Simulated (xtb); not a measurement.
## C₂Si: molecular dynamics

The run: molecular dynamics of C₂Si (Silicon dicarbide). Method and program: GFN2-xTB (xtb 6.7.1 later snapshot).

The geometry was optimised with GFN2-xTB.

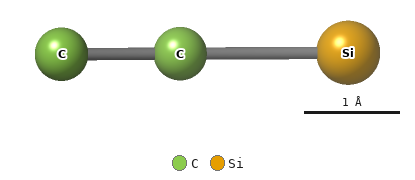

*The starting structure (ball-and-stick view, seen on its broad side).*

Bond lengths as drawn: C–C 1.26 Å and C–Si 1.78 Å.

## Input (struc.xyz)
```
3
Silicon dicarbide
C     -1.11181900     0.73748100    -0.52276700
C     -0.13522200     0.08929100    -0.06362100
Si     1.24704100    -0.82678200     0.58638800
```

## File xcontrol
```
$chrg 0
$spin 0
$md
   temp=300
   time=0.2
   step=0.25
   dump=20
   hmass=1
   shake=0
   nvt=false
$end
```

Machine: 1 thread of Arm Neoverse V2, 24 GiB of memory available, shared host.

Launch command:
```bash
xtb struc.xyz --md --input xcontrol > run.log
```

## Log
```
* xtb version 6.7.1
   ID    Z sym.   atoms
    1    6 C      1, 2
    2   14 Si     3

           -------------------------------------------------
          |                Calculation Setup                |
           -------------------------------------------------

          program call               : xtb struc.xyz --md --input xcontrol
          coordinate file            : struc.xyz
          omp threads                :                     1

           -------------------------------------------------
          |                 G F N 2 - x T B                 |
           -------------------------------------------------

      * Hamiltonian:
        H0-scaling (s, p, d)           1.850000    2.230000    2.230000
        zeta-weighting                 0.500000
      * Dispersion:
        s8                             2.700000
        a1                             0.520000
        a2                             5.000000
        s9                             5.000000
      * Repulsion:
        kExp                           1.500000    1.000000
        rExp                           1.000000
      * Coulomb:
        alpha                          2.000000
        third order                    shell-resolved
        anisotropic                    true
        a3                             3.000000
        a5                             4.000000
        cn-shift                       1.200000
        cn-exp                         4.000000
        max-rad                        5.000000

          ...................................................
          :                      SETUP                      :
          :.................................................:
          :  # basis functions                  18          :
          :  # atomic orbitals                  17          :
          :  # shells                            7          :
          :  # electrons                        12          :
          :  max. iterations                   250          :
          :  Hamiltonian                  GFN2-xTB          :
          :  restarted?                      false          :
          :  GBSA solvation                  false          :
          :  PC potential                    false          :
          :  electronic temp.          300.0000000     K    :
          :  accuracy                    1.0000000          :
          :  -> integral cutoff          0.2500000E+02      :
          :  -> integral neglect         0.1000000E-07      :
          :  -> SCF convergence          0.1000000E-05 Eh   :
          :  -> wf. convergence          0.1000000E-03 e    :
          :  Broyden damping             0.4000000          :
          :  net charge                          0          :
          :  unpaired electrons                  0          :
          ...................................................

 iter      E             dE          RMSdq      gap      omega  full diag
   1     -5.8480501 -0.584805E+01  0.189E+01    1.52       0.0  T
   2     -5.7533111  0.947390E-01  0.154E+01    0.24       1.0  T
   3     -5.5025056  0.250806E+00  0.103E+01    2.27       1.0  T
   4     -5.7785940 -0.276088E+00  0.665E+00    1.97       1.0  T
   5     -5.8716262 -0.930322E-01  0.326E+00    1.84       1.0  T
   6     -5.8743542 -0.272801E-02  0.316E+00    1.81       1.0  T
   7     -5.8933506 -0.189965E-01  0.103E+00    1.65       1.0  T
   8     -5.8967636 -0.341292E-02  0.359E-01    1.52       1.0  T
   9     -5.8970773 -0.313736E-03  0.579E-02    1.49       1.0  T
  10     -5.8970784 -0.108827E-05  0.663E-02    1.48       1.0  T
  11     -5.8970870 -0.860499E-05  0.327E-03    1.48      17.7  T
  12     -5.8970870  0.589830E-08  0.504E-03    1.48      11.4  T
  13     -5.8970870 -0.268104E-07  0.265E-04    1.48     217.5  T
  14     -5.8970870 -0.511431E-10  0.309E-04    1.48     186.8  T

   *** convergence criteria satisfied after 14 iterations ***

         #    Occupation            Energy/Eh            Energy/eV
      -------------------------------------------------------------
         1        2.0000           -0.6378434             -17.3566
         2        2.0000           -0.5511601             -14.9978
         3        2.0000           -0.3969468             -10.8015
         4        2.0000           -0.3657776              -9.9533
         5        2.0000           -0.3657776              -9.9533
         6        2.0000           -0.3232961              -8.7973 (HOMO)
         7                         -0.2687589              -7.3133 (LUMO)
         8                         -0.2687589              -7.3133
         9                         -0.1522194              -4.1421
        10                         -0.1485903              -4.0433
        11                         -0.1485899              -4.0433
       ...                                ...                  ...
        17                          1.0296974              28.0195
      -------------------------------------------------------------
                  HL-Gap            0.0545372 Eh            1.4840 eV
             Fermi-level           -0.2963445 Eh           -8.0639 eV

 SCC (total)                   0 d,  0 h,  0 min,  0.002 sec
 SCC setup                      ...        0 min,  0.000 sec (  2.554%)
 Dispersion                     ...        0 min,  0.000 sec (  0.962%)
 classical contributions        ...        0 min,  0.000 sec (  0.202%)
 integral evaluation            ...        0 min,  0.000 sec ( 13.544%)
 iterations                     ...        0 min,  0.001 sec ( 66.086%)
 molecular gradient             ...        0 min,  0.000 sec ( 14.481%)
 printout                       ...        0 min,  0.000 sec (  1.719%)

         :::::::::::::::::::::::::::::::::::::::::::::::::::::
         ::                     SUMMARY                     ::
         :::::::::::::::::::::::::::::::::::::::::::::::::::::
         :: total energy              -5.792361732491 Eh    ::
         :: gradient norm              0.000052821023 Eh/a0 ::
         :: HOMO-LUMO gap              1.484032450757 eV    ::
         ::.................................................::
         :: SCC energy                -5.897087031511 Eh    ::
         :: -> isotropic ES           -0.000133342748 Eh    ::
         :: -> anisotropic ES          0.006343859343 Eh    ::
         :: -> anisotropic XC         -0.011801334076 Eh    ::
         :: -> dispersion             -0.001646863258 Eh    ::
         :: repulsion energy           0.104725299019 Eh    ::
         :: add. restraining           0.000000000000 Eh    ::
         :: total charge              -0.000000000001 e     ::
         :::::::::::::::::::::::::::::::::::::::::::::::::::::

           -------------------------------------------------
          |                Property Printout                |
           -------------------------------------------------

    * Orbital Energies and Occupations

         #    Occupation            Energy/Eh            Energy/eV
      -------------------------------------------------------------
         1        2.0000           -0.6378434             -17.3566
         2        2.0000           -0.5511601             -14.9978
         3        2.0000           -0.3969468             -10.8015
         4        2.0000           -0.3657776              -9.9533
         5        2.0000           -0.3657776              -9.9533
         6        2.0000           -0.3232961              -8.7973 (HOMO)
         7                         -0.2687589              -7.3133 (LUMO)
         8                         -0.2687589              -7.3133
         9                         -0.1522194              -4.1421
        10                         -0.1485903              -4.0433
        11                         -0.1485899              -4.0433
        12                         -0.0473625              -1.2888
        13                         -0.0473625              -1.2888
        14                          0.0400723               1.0904
        15                          0.0400723               1.0904
        16                          0.5334369              14.5156
        17                          1.0296974              28.0195
      -------------------------------------------------------------
                  HL-Gap            0.0545372 Eh            1.4840 eV
             Fermi-level           -0.2963445 Eh           -8.0639 eV

     #   Z          covCN         q      C6AA      α(0)
     1   6          0.982    -0.239    44.118    11.157
     2   6          1.866    -0.142    35.146     9.576
     3  14          0.887     0.380   224.122    32.532

 Mol. C6AA /au·bohr⁶  :        743.943975
 Mol. C8AA /au·bohr⁸  :      37057.087212
 Mol. α(0) /au        :         53.265108

Wiberg/Mayer (AO) data.
largest (>0.10) Wiberg bond orders for each atom

 ---------------------------------------------------------------------------
     #   Z sym  total        # sym  WBO       # sym  WBO       # sym  WBO
 ---------------------------------------------------------------------------
     1   6      2.844 --     2      2.416     3      0.428
     2   6      3.956 --     1      2.416     3      1.541
     3  14      1.969 --     2      1.541     1      0.428
 ---------------------------------------------------------------------------

Topologies differ in total number of bonds
Writing topology from bond orders to xtbtopo.mol

molecular dipole:
                 x           y           z       tot (Debye)
 q only:        1.434      -0.950       0.674
   full:        1.846      -1.224       0.868       6.046
molecular quadrupole (traceless):
                xx          xy          yy          xz          yz          zz
 q only:        0.703      -1.044      -0.180       0.741      -0.491      -0.523
  q+dip:        1.200      -1.781      -0.307       1.263      -0.837      -0.893
   full:       -1.246       1.851       0.318      -1.313       0.870       0.928

           -------------------------------------------------
          | TOTAL ENERGY               -5.792361732491 Eh   |
          | GRADIENT NORM               0.000052821023 Eh/α |
          | HOMO-LUMO GAP               1.484032450757 eV   |
           -------------------------------------------------
           -------------------------------------------------
          |               Molecular Dynamics                |
           -------------------------------------------------
 trajectories on xtb.trj or xtb.trj.<n>

 MD time /ps        :    0.20
 dt /fs             :    0.25
 SCC accuracy       :    2.00
 temperature /K     :  300.00
 max steps          :   800
 block length (av.) :  5000
 dumpstep(trj) /fs  :   20.00    80
 dumpstep(coords)/fs: 1000.00  4000
 H atoms mass (amu) :     1
 # deg. of freedom  :     9
 SHAKE off
         time (ps)    <Epot>      Ekin   <T>   T     Etot       error
      0    0.00      0.00000   0.0086    0.    0.    -5.78381    0.0000
    200    0.05     -5.76137   0.0003  154.   22.    -5.78811    0.0002
    400    0.10     -5.77570   0.0034  151.  236.    -5.78785   -0.0001
    600    0.15     -5.78054   0.0021  153.  148.    -5.78808    0.0001
 average properties
 Epot               :  -5.7829271708615764
 Epot (accurate SCC):  -5.7901411822560043
 Ekin               :   2.1587928963790136E-003
 Etot               :  -5.7807683779651970
 T                  :   151.48744954179975
 normal exit of md()

------------------------------------------------------------------------
------------------------------------------------------------------------
 total:
 *  cpu-time:     0 d,  0 h,  0 min,  0.645 sec
 * ratio c/w:     0.996 speedup
 SCF:
 *  cpu-time:     0 d,  0 h,  0 min,  0.002 sec
 * ratio c/w:     1.000 speedup
 MD:
 *  cpu-time:     0 d,  0 h,  0 min,  0.638 sec
 * ratio c/w:     0.996 speedup
```

## Trajectory as extended XYZ (Å, eV, eV/Å), 10 frames, from step=0 to step=9
```
3
Properties=species:S:1:pos:R:3 step=0 time_fs=0.0 energy=-157.61819
C    -1.1118    0.7375   -0.5228
C    -0.1352    0.0893   -0.0636
Si    1.2470   -0.8268    0.5864
3
Properties=species:S:1:pos:R:3 step=1 time_fs=20.0 energy=-157.57387
C    -1.1124    0.7019   -0.5902
C    -0.1369    0.1548    0.0483
Si    1.2491   -0.8371    0.5663
3
Properties=species:S:1:pos:R:3 step=2 time_fs=40.0 energy=-157.51455
C    -1.0808    0.6579   -0.6170
C    -0.1253    0.1855    0.1234
Si    1.2306   -0.8315    0.5457
3
Properties=species:S:1:pos:R:3 step=3 time_fs=60.0 energy=-157.53535
C    -1.0853    0.6578   -0.6248
C    -0.1383    0.2001    0.1281
Si    1.2381   -0.8376    0.5470
3
Properties=species:S:1:pos:R:3 step=4 time_fs=80.0 energy=-157.60100
C    -1.0905    0.6858   -0.5827
C    -0.1411    0.1607    0.0522
Si    1.2415   -0.8328    0.5615
3
Properties=species:S:1:pos:R:3 step=5 time_fs=100.0 energy=-157.58695
C    -1.1113    0.7333   -0.5314
C    -0.1528    0.1114   -0.0569
Si    1.2554   -0.8320    0.5861
3
Properties=species:S:1:pos:R:3 step=6 time_fs=120.0 energy=-157.55431
C    -1.0897    0.7581   -0.4502
C    -0.1405    0.0353   -0.1743
Si    1.2409   -0.8101    0.6017
3
Properties=species:S:1:pos:R:3 step=7 time_fs=140.0 energy=-157.56199
C    -1.0823    0.7769   -0.4038
C    -0.1343   -0.0095   -0.2452
Si    1.2351   -0.7990    0.6121
3
Properties=species:S:1:pos:R:3 step=8 time_fs=160.0 energy=-157.56574
C    -1.0875    0.7837   -0.4002
C    -0.1152   -0.0261   -0.2433
Si    1.2291   -0.7947    0.6098
3
Properties=species:S:1:pos:R:3 step=9 time_fs=180.0 energy=-157.54854
C    -1.1163    0.7847   -0.4464
C    -0.1140    0.0041   -0.1866
Si    1.2409   -0.8081    0.6053
```

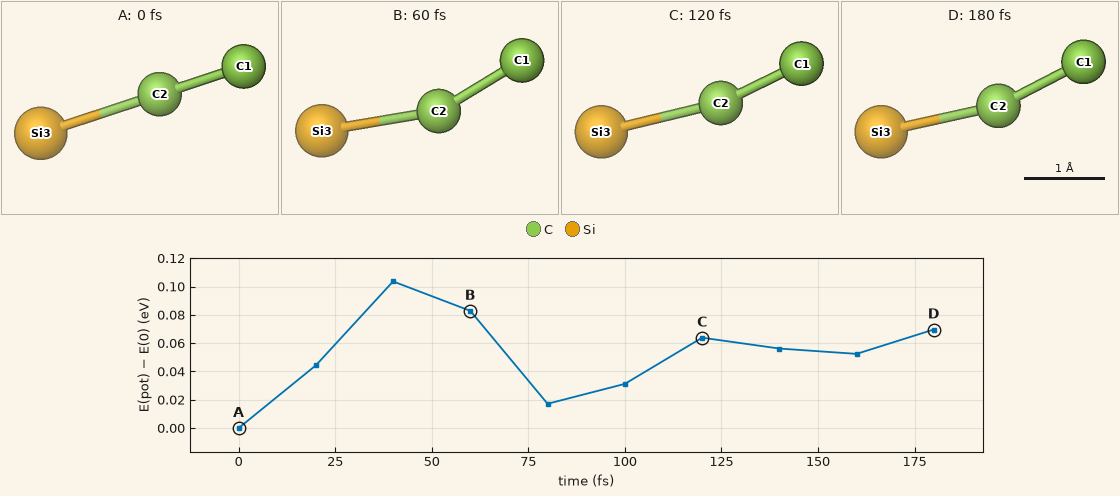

*Frames of the molecular dynamics (ball-and-stick, seen at a tilt) above the curves, on which the letters mark them.*

The trajectory kept here has 10 frames over 180 fs. The potential energy ends 0.070 eV above its first value. After an unweighted best fit of the last frame on the first, the root-mean-square displacement is 0.10 Å.

## Key numbers

| quantity | value |
| --- | --- |
| outcome | finished |
| trajectory | 10 frames kept, 180 fs |
| electrons treated | 12 |
| potential energy (first step) | −5.792362 hartree |
| dispersion energy (first step) | −0.001647 hartree |
| basis functions (first step) | 18 |
| wall time | 0.66 s |
| peak memory | 0.072 GiB |

## Notes

Settings chosen away from the usual ones: method = gfn2-xtb; task = md; geo = {"prev": "A"}; x = {"md_temperature": 300, "md_time": 0.2, "time_step": 0.25, "md_dump": 20, "hydrogen_mass": 1, "shake": 0, "nvt": "false"}. So short a trajectory is not equilibrated.
